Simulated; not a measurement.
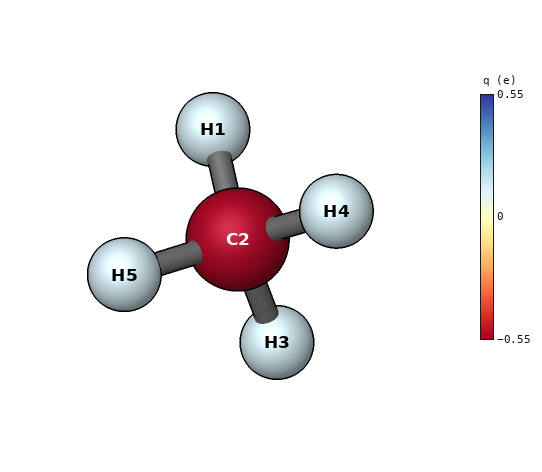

Atoms are coloured by their Mulliken charges. The geometry was computed by an optimisation with PBE0-D4/def2-TZVP. Properties computed with RKS PBE0-D4/def2-TZVP.

List the Mulliken charges.

```
atom  value (e)
  H1       0.13
  C2      −0.53
  H3       0.13
  H4       0.13
  H5       0.13
```

Mulliken values depend strongly on the basis set and can even reverse the polarity of a bond.

Time and hardware: the PBE0-D4/def2-TZVP relaxation behind this (5 atoms in its input) needed 0.8 s on 4 threads of Arm Neoverse V2. The host was shared, so the time is rough. The program was a development build.
